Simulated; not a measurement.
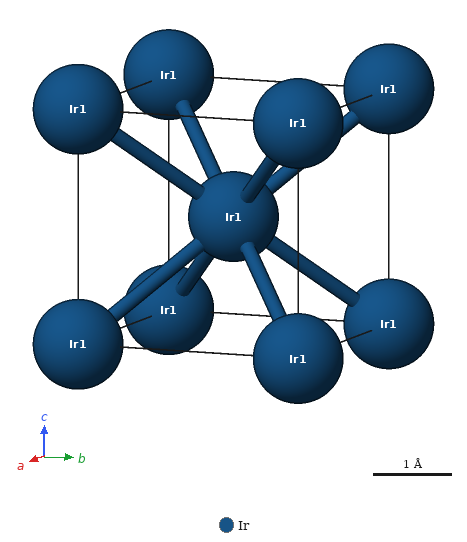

Fig. 1: The structure (ball-and-stick view of the cell 2 times as large as that of the calculation, set on its symmetry axes, seen slightly off an axis; atoms are numbered from 1 in the order of the input). Near neighbours in the crystal (not all of them lie inside the picture): Ir has 8 Ir at 2.66 Å.

# Single-point calculation of Ir

The run: single-point calculation of Ir (Im-3m, 1 atom in the cell). Method and program: DFT HSE06, scalar-relativistic, plane waves, PAW, no spin polarisation (unnamed code).

The structure was built on a prototype by a generator; it need not be a known phase. It belongs to a series of runs on one base structure; here: volume 14.498 Å³/atom. Figures and captions count atoms from 1; the log counts them from 0 in places.

**Input**
```yaml
crystal:
  lattice:
    - [-1.5360995062, 1.5360995062, 1.5360995062]
    - [1.5360995062, -1.5360995062, 1.5360995062]
    - [1.5360995062, 1.5360995062, -1.5360995062]
  atoms:
    - { symbol: Ir, position: [0.0, 0.0, 0.0] }
basis:
  ecutwfc: 420
  ecutrho_ratio: 4
kpoints:
  mp_grid: { grid: [10, 10, 10] }
hamiltonian:
  xc: hse06
scf:
  occupations: { method: gaussian, width: 0.05 }
output:
  forces: true
  stress: true
  eigenvalues: true
```

**The program's output**
```
Warning: output.stress: scf.convergence.dr2_threshold = 1e-7 eV (the SCF's general default) is looser than the 1e-10 eV advised for a printed stress (1e-10 eV for each atom of the cell: 1). What an SCF threshold leaves in a stress goes as its square root, and in the free energy as the threshold itself, and one threshold admits the most on a small cell: of the crystals measured, under no hybrid functional and no lock of the moments, on runs that ended without the residual-converged pass, on stresses that held no estimate of that error, the worst erred by over 100 MPa in a component at 1e-7 eV an atom and by under 5 at 1e-10. Set scf.convergence.dr2_threshold to 1e-10 eV or tighter. The threshold is an SCF's pass mark: one that does not reach it within its budget of iterations ends unconverged, or closes short of it on a stop that the run arms, and scf.convergence.dr2_threshold's page says what that costs each kind of run
Warning: output.stress: scf.exx.energy_threshold = 1e-6 eV is looser than the 1e-8 eV advised for a stress under a hybrid functional (1e-8 eV for each atom of the cell: 1). Every SCF of the exchange loop can meet its threshold on dr2 while the loop round them stops early: no threshold on dr2 bounds what that leaves in the stress. Set scf.exx.energy_threshold to 1e-8 eV or tighter. The threshold is the loop's pass mark: a loop that does not reach it within its budget of cycles ends unconverged, and scf.exx.energy_threshold's page has the law
Engine: dft, aarch64-unknown-linux-gnu
Pseudopotentials: kind: paw
Pseudopotential: Ir, paw, valence charge 17, recommended cutoff 420 eV (normal), Ir.paw
Functional definition: HSE06
  parameter a = 0.25
  parameter omega = 0.11/bohr
  exchange = pbe_x - a*pbe_x_sr(omega) + a*exact_x_sr(omega)
  correlation = pbe_c
Crystal: 1 atoms, lattice volume = 14.498 Å³
Basis set: ecut = 420 eV, 321 PW (Γ), exchange–correlation on 36×36×36 points (8 copies of the dense FFT grid, shifted against one another)
Bands: 13, of which v1, the nominal top of the filled ones, is band 9 counted from 1 (8 counted from 0)
Symmetry: 48 space group operations
Space group: Im-3m (ITA 229), of the structure as read, at distance tolerance 2.4e-5 Å
k-points: 47 of 1000
Non-local potential: Ir, projectors of the file, l = 0: 3, l = 1: 2, l = 2: 2, l = 3: 1
PAW form: soft (Blöchl's): semilocal exchange-correlation on the pseudo side does not see the compensation charge
PAW frozen core: Ir, regenerated for the run's functional, and the local potential with it (the file was generated under x = pbe(κ = 0.804, μ = 0.2195149727645171), c = pbe(β = 0.06672455060314922))
PAW one-centre angular grid: Ir, 590 points (default); XC on 64 Gauss nodes
Initial density: superposition of atomic densities (neutral atoms: chi_scale 0, normalization atom), corrected by the library's trained network
Initial wavefunctions: pseudopotential atomic-orbital guess
Functional: x = pbe(κ = 0.804, μ = 0.2195149727645171), c = pbe(β = 0.06672455060314922), warm-up for x = pbe(κ = 0.804, μ = 0.2195149727645171) + 0.25 (exact − pbe) at short range (hse, ω = 0.20786987370883472 Å⁻¹), c = pbe(β = 0.06672455060314922); HSE06 as pw.x's `hse` composes it (authors' and Libxc's form: `xc: wpbeh`)
SCF iter   1: F=—  HF=-11934.650142 eV  |F-HF|=—  |Δ(HF+E_count)|=         —  Δρ=6.83e-3  dr2=2.07e-3  ethr=1.77e-3  ⟨swp⟩=6.3  Hψ=2498  notcnv=0
preconditioner: auto → none  [metal: Δε(μ)=0.012 eV  Ē_g=13.728 eV  σ=0.050 eV  W_gap=0.14  n_scr=0 (ndim 8)  ℏωp=29.3 eV  f_vac=0.000  D(μ)=3.50/eV (n_scr^D=78)]
SCF iter   2: F=—  HF=-11934.650601 eV  |F-HF|=—  |Δ(HF+E_count)|=   4.60e-4  Δρ=3.11e-3  dr2=3.13e-4  ethr=1.22e-5  ⟨swp⟩=3.1  Hψ=1257  notcnv=0  defer=2
SCF iter   3: F=—  HF=-11934.650855 eV  |F-HF|=—  |Δ(HF+E_count)|=   2.53e-4  Δρ=9.82e-4  dr2=3.32e-5  ethr=1.84e-6  ⟨swp⟩=2.0  Hψ=1033  notcnv=0  defer=1
iter 4 solved again at ethr=1.66e-9 eV; its pass at ethr=1.95e-7 eV (dr2=2.81e-7 eV) is discarded
SCF iter   4: F=—  HF=-11934.650889 eV  |F-HF|=—  |Δ(HF+E_count)|=   3.45e-5  Δρ=9.92e-5  dr2=2.91e-7  ethr=1.66e-9  ⟨swp⟩=3.0  Hψ=2326  notcnv=0
SCF iter   5: F=—  HF=-11934.650889 eV  |F-HF|=—  |Δ(HF+E_count)|=   2.69e-7  Δρ=1.11e-5  dr2=8.65e-9  ethr=1.66e-9  ⟨swp⟩=3.0  Hψ=1239  notcnv=0
SCF iter   6: F=-11934.650889 eV  HF=-11934.650889 eV  |F-HF|=4.00e-11  |Δ(HF+E_count)|=   3.19e-9  Δρ=1.65e-6  dr2=1.30e-10  ethr=5.09e-11  ⟨swp⟩=3.0  Hψ=1210  notcnv=0
SCF 1 converged in 6 iterations: F = -11934.650889 eV  dr2 = 1.30e-10
  greatest PAW one-centre occupation: 1.000 electrons in one spin orbital (limit 2), on the Ir atom at site 0 (counted from 0), in its partial waves of l = 0
Initial density: handed on by an earlier stage of this run
Initial wavefunctions: those handed on with the density
Functional: x = pbe(κ = 0.804, μ = 0.2195149727645171) + 0.25 (exact − pbe) at short range (hse, ω = 0.20786987370883472 Å⁻¹), c = pbe(β = 0.06672455060314922); HSE06 as pw.x's `hse` composes it (authors' and Libxc's form: `xc: wpbeh`)
Exchange kernel: α = 0.2500, screened, ω = 0.2079 Å⁻¹, Wigner–Seitz truncation, v(0) = 1046.8922 eV·Å³, q-mesh 10×10×10, nearest image of the exchange supercell L = 26.61 Å, pair-density grid 12×12×12, without the augmentation charges, whose exchange is taken in its separable form by FFT convolution over the k-point mesh (sized by the pseudopotential files, 15×15×15 at the most), smooth part of the exact exchange by density-matrix convolution
Frozen-core exchange: fock
iter 1 solved again at ethr=1.26e-5 eV; its pass at ethr=1.00e-1 eV (dr2=2.14e-3 eV) is discarded
SCF iter   1: F=—  HF=-11936.196596 eV  |F-HF|=—  |Δ(HF+E_count)|=         —  Δρ=8.07e-3  dr2=2.41e-3  ethr=1.26e-5  ⟨swp⟩=3.8  Hψ=2679  notcnv=0
preconditioner: auto → none  [metal: Δε(μ)=0.063 eV  Ē_g=15.210 eV  σ=0.050 eV  W_gap=0.48  n_scr=0 (ndim 8)  ℏωp=29.3 eV  f_vac=0.000  D(μ)=1.98/eV (n_scr^D=18)]
SCF iter   2: F=—  HF=-11936.195750 eV  |F-HF|=—  |Δ(HF+E_count)|=   8.46e-4  Δρ=3.63e-3  dr2=6.49e-4  ethr=1.26e-5  ⟨swp⟩=2.0  Hψ=1015  notcnv=0
SCF iter   3: F=—  HF=-11936.195549 eV  |F-HF|=—  |Δ(HF+E_count)|=   2.00e-4  Δρ=1.88e-4  dr2=6.55e-4  ethr=2.53e-6  ⟨swp⟩=2.0  Hψ=1015  notcnv=0
SCF iter   4: F=—  HF=-11936.199538 eV  |F-HF|=—  |Δ(HF+E_count)|=   3.99e-3  Δρ=1.23e-3  dr2=1.20e-4  ethr=2.24e-8  ⟨swp⟩=4.0  Hψ=1969  notcnv=0
SCF iter   5: F=—  HF=-11936.199498 eV  |F-HF|=—  |Δ(HF+E_count)|=   4.02e-5  Δρ=1.75e-4  dr2=1.41e-5  ethr=2.24e-8  ⟨swp⟩=3.0  Hψ=1423  notcnv=0
SCF iter   6: F=-11936.199570 eV  HF=-11936.199572 eV  |F-HF|=2.04e-6  |Δ(HF+E_count)|=   7.46e-5  Δρ=2.19e-4  dr2=3.64e-6  ethr=5.34e-9  ⟨swp⟩=3.3  Hψ=1508  notcnv=0
SCF 2 stopped early in 6 iterations: F = -11936.199570 eV  dr2 = 3.64e-6
  greatest PAW one-centre occupation: 1.000 electrons in one spin orbital (limit 2), on the Ir atom at site 0 (counted from 0), in its partial waves of l = 1
hybrid outer 1: dexx = +4.678e-3 eV, tail = 1.93e-5 eV
Exchange kernel: α = 0.2500, screened, ω = 0.2079 Å⁻¹, Wigner–Seitz truncation, v(0) = 1046.8922 eV·Å³, q-mesh 10×10×10, nearest image of the exchange supercell L = 26.61 Å, pair-density grid 12×12×12, without the augmentation charges, whose exchange is taken in its separable form by FFT convolution over the k-point mesh (sized by the pseudopotential files, 15×15×15 at the most), smooth part of the exact exchange by density-matrix convolution
Frozen-core exchange: fock
SCF iter   1: F=—  HF=-11936.199606 eV  |F-HF|=—  |Δ(HF+E_count)|=         —  Δρ=1.23e-4  dr2=7.30e-7  ethr=5.69e-7  ⟨swp⟩=3.1  Hψ=1352  notcnv=0
preconditioner: auto → none  [insulator: Δε(μ)=0.067 eV  Ē_g=15.215 eV  σ=0.050 eV  W_gap=0.54  n_scr=0 (ndim 8)  ℏωp=29.3 eV  f_vac=0.000  D(μ)=1.98/eV (n_scr^D=18)]
SCF iter   2: F=—  HF=-11936.199606 eV  |F-HF|=—  |Δ(HF+E_count)|=   2.58e-7  Δρ=3.79e-5  dr2=5.37e-8  ethr=4.18e-9  ⟨swp⟩=3.0  Hψ=1285  notcnv=0
SCF iter   3: F=-11936.199606 eV  HF=-11936.199606 eV  |F-HF|=1.32e-9  |Δ(HF+E_count)|=   1.06e-7  Δρ=6.54e-6  dr2=3.30e-9  ethr=1.87e-10  ⟨swp⟩=3.0  Hψ=1361  notcnv=0
SCF 3 converged in 3 iterations: F = -11936.199606 eV  dr2 = 3.30e-9
  Residual-converged pass: ⟨swp⟩=2.8  Hψ=1083  notcnv=0  max |occ|·‖R‖ = 2.4e-6 eV (tolerance 2.4e-6 eV)  dr2=3.30e-9  dr2_onsite=2.41e-10  max |Δocc| = 9.7e-13
```

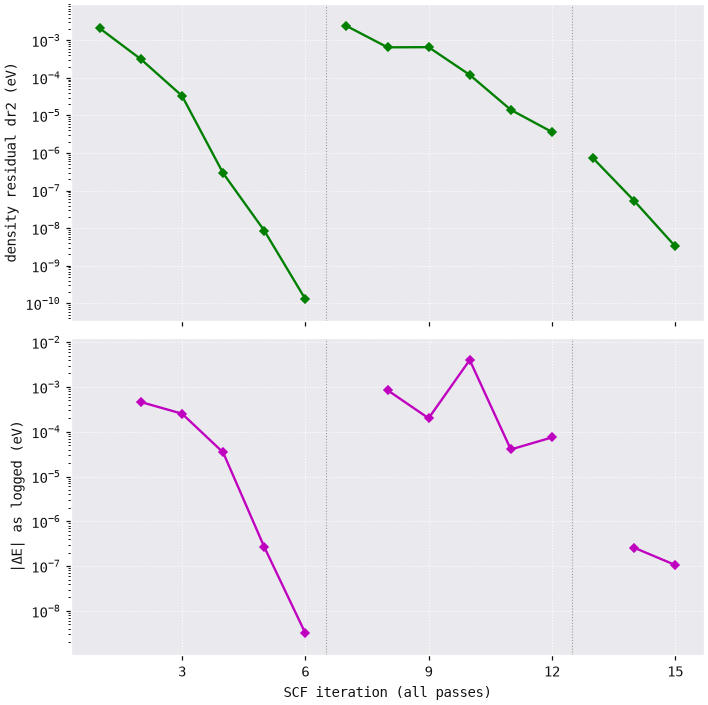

Fig. 2: Convergence of the self-consistent field: density residual dr2 and size of the energy change against the SCF iteration. The run starts with a semilocal functional; after that each stretch between dotted lines is one SCF of the hybrid functional between two exact rebuilds of the exchange operator by the outer loop. Early passes are stopped at a loose threshold. The passes take 6, 6 and 3 iterations.

```
hybrid outer 2: dexx = +2.283e-7 eV, tail = 1.58e-8 eV, Δε = 2.73e-3 eV (about 9.50e-5 eV left of the loop's levels)
hybrid SCF converged: 2 outer / 9 inner (+6 warm-up), last move |dexx| = 2.28e-7 eV, tail = 1.58e-8 eV
Stability not checked: this state was not tested for a lower state beside it, because the functional holds exact exchange (a hybrid, or Hartree-Fock), whose exchange loop this test does not read (fock_operator; see scf.lower_state_search)
Free energy (F): -11936.199606 eV
Frozen-core exchange: fock
Harris-Foulkes:  -11936.199606 eV  (|F-HF|=1.32e-9)
Internal energy: -11936.197132 eV  (E = F + TS)
E sigma→0 (E₀):  -11936.198369 eV
Entropy (-TS):   -0.002474 eV (-2.474 meV/atom)
Fermi energy:    24.224099 eV
--- Per-component energies (eV) ---
  E_band       = -128.754680
  E_kinetic    = 623.983389
  E_local      = -1093.898726  (includes V_loc(G=0)·N_el)
  E_nonlocal   = 74.721471
  E_hartree    = 418.553768
  E_xc         = -213.148786
  E_vxc        = -237.124199  (∫ρ·V_xc dr)
  E_exx        = -56.933837  (= α·E_x^exact, valence–valence)
  E_paw        = -9222.482157  (= ΣΔE_a)
  E_vpaw       = -219.677453  (= ΣTr[D̂ρ^β])
  E_aug_tail   = 0.000060  (compensation charges beyond the density's cutoff)
  E_ewald      = -2464.791669
  E_core_change = -2.200646  (= ΣΔE_core)
  E_smearing   = -0.002474  (= −TS)
  E_closure    = 0.000000  (closes the sum)
  Σ components = -11936.199606   (vs F -11936.199606, Δ=0.00e0)
--- Forces (eV/Å), atoms counted from 1 ---
  atom   1  Ir     0.00000000    -0.00000000     0.00000000
  max |Σ_I F_I| component: 1.07e-31 eV/Å
--- Stress (GPa, compression-positive) ---
       -0.140943       0.000000       0.000000
        0.000000      -0.140943      -0.000000
        0.000000       0.000000      -0.140943
  P = ⅓ Tr σ = -0.1409 GPa (-1.409 kbar)
--- Band table (eV; the first three rows and the last of 47) ---
  k-point 0: bands = ["-72.2067", "-27.3030", "-27.3030", "-27.3030", "12.8144", "20.1829", "20.1829", "20.1829", "23.3332", "23.3332", "41.7168", "41.7168", "41.7168"]
  k-point 1: bands = ["-72.1991", "-27.3921", "-27.3330", "-27.3049", "13.3231", "19.9570", "20.1708", "20.6586", "23.0585", "23.3773", "41.9820", "42.3790", "42.4686"]
  k-point 2: bands = ["-72.1792", "-27.6227", "-27.4111", "-27.3102", "14.6350", "19.4069", "20.0879", "22.0304", "22.7743", "23.5285", "41.8951", "42.5784", "44.5610"]
  k-point 46: bands = ["-72.0673", "-27.9627", "-27.9627", "-27.9627", "16.3024", "16.3024", "26.4194", "26.4194", "26.4194", "33.1196", "33.1196", "33.1196", "40.8457"]
```

**Key numbers**

- outcome: converged
- space group (tolerance 0.01 Å): Im-3m (229)
- electrons treated: 17
- free energy: −11936.1996 eV
- Fermi energy: 24.224 eV
- gap on the k-point mesh: none (metallic)
- pressure: −0.14 GPa
- largest force (length of the vector): under 0.001 eV/Å
- hardware: 4 threads of an Arm (aarch64) CPU, shared host
- wall time: 13 s (CPU time 41 s)
- peak memory: 1.3 GiB

**Notes**

The program warns: the exchange loop's threshold is looser than advised for the stress; the SCF threshold is looser than advised for the printed stress. Spin–orbit coupling is left out, which matters for Ir.
